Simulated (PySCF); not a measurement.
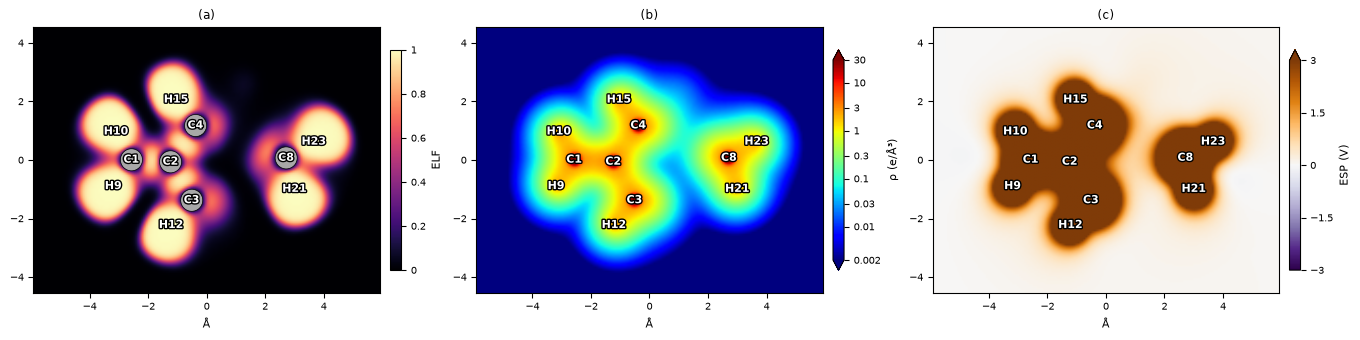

C$_{7}$H$_{15}$B (SMILES C=C(C)CCB(C)C). (a) electron localisation function; (b) total electron density; (c) electrostatic potential on the plane of atoms C3, C2 and C4. Grey discs cover the atomic cores in the ELF map.

Geometry: PBE0-D3(BJ)/def2-SVP.

These are results of PBE0/pcSseg-1, SCF density, gas phase, non-relativistic in PySCF, not measurements.

```xyz
23

C     2.9836   -0.8955    0.4606
C     1.8577   -0.2984    0.0524
C     1.4669    1.0659    0.5375
C     0.9153   -0.9672   -0.9140
C    -0.4928   -1.1693   -0.3427
B    -1.4751    0.0613   -0.2340
C    -2.4987    0.1065    0.9635
C    -1.5335    1.1867   -1.3340
H     3.6694   -0.4071    1.1589
H     3.2585   -1.8933    0.1066
H     0.5231    1.0323    1.1094
H     2.2340    1.5017    1.1925
H     1.2974    1.7540   -0.3068
H     0.8533   -0.3508   -1.8296
H     1.3490   -1.9317   -1.2206
H    -1.0567   -1.8344   -1.0332
H    -0.4374   -1.7339    0.6041
H    -2.8691   -0.8947    1.2390
H    -3.3526    0.7857    0.8223
H    -1.9408    0.4634    1.8504
H    -1.5837    2.1864   -0.8696
H    -0.7283    1.1838   -2.0824
H    -2.4951    1.0744   -1.8690
```

**Describe what can be read from this map.**

- The plane passes through C and H nuclei.
- C–C (1.34 Å): ρ is about 2.3 e/Å³ halfway; the ELF peaks at about 0.90 between the atoms; a multiple bond.
- C–H (1.09 Å): the density is about 2 e/Å³ at the midpoint; the ELF climbs to about 1 towards the hydrogen, as it does in any bond to H (a covalent bond by its length).
- C–C (1.50 Å): the density is about 1.7 e/Å³ at the midpoint; the ELF peaks at about 0.95 between the atoms, as expected for localised, covalent bonding.
- The potential has no marked negative region in this plane.

Timing: the PBE0/pcSseg-1 NMR shielding run behind this (23 atoms in its input) took 2.5 min on one thread of Intel Xeon at 2.5 GHz, with a peak memory of 0.99 GiB. The host was shared, so the time is rough.
